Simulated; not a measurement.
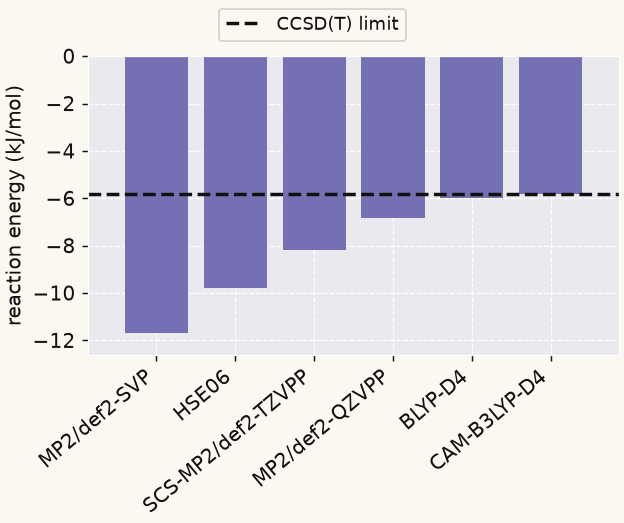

Electronic reaction energy of Si₂H₅SeOF (F[SiH]([SeH])O[SiH3]) + GeH₂O₂ ([OH][Ge][OH]) [singlet] → GeSiH₄O₂ ([OH][Ge][O][SiH3]) [singlet] + SiH₃SeOF (O[SiH](F)[SeH]) (SMILES in brackets) at several levels (functionals in def2-TZVPP unless a basis is named), isolated molecules at PBE0-D4 triple-zeta geometries, minima by their frequencies, no zero-point or thermal terms. The line is frozen-core CCSD(T) at the basis limit (MP2 extrapolated from triple and quadruple zeta, plus CCSD(T) less MP2 in a smaller set). No dispersion term is added to HSE06. The distance of MP2/def2-SVP, SCS-MP2/def2-TZVPP and MP2/def2-QZVPP to the limit includes basis error.

What range do the values span, the line included?

Answer. From −11.7 kJ/mol (MP2/def2-SVP) to −5.8 kJ/mol (CAM-B3LYP-D4).

Give the values.

Answer.
```
             level  kJ/mol  less CCSD(T) limit
      MP2/def2-SVP   −11.7                −5.8
             HSE06    −9.8                −4.0
SCS-MP2/def2-TZVPP    −8.2                −2.4
    MP2/def2-QZVPP    −6.8                −1.0
           BLYP-D4    −6.0                −0.2
      CAM-B3LYP-D4    −5.8                 0.0
     CCSD(T) limit    −5.8                 0.0
```

Note: no scalar relativity up to krypton; outer-core shells are correlated without core-valence functions, which makes the correlated values less sure; one conformer of each flexible molecule.
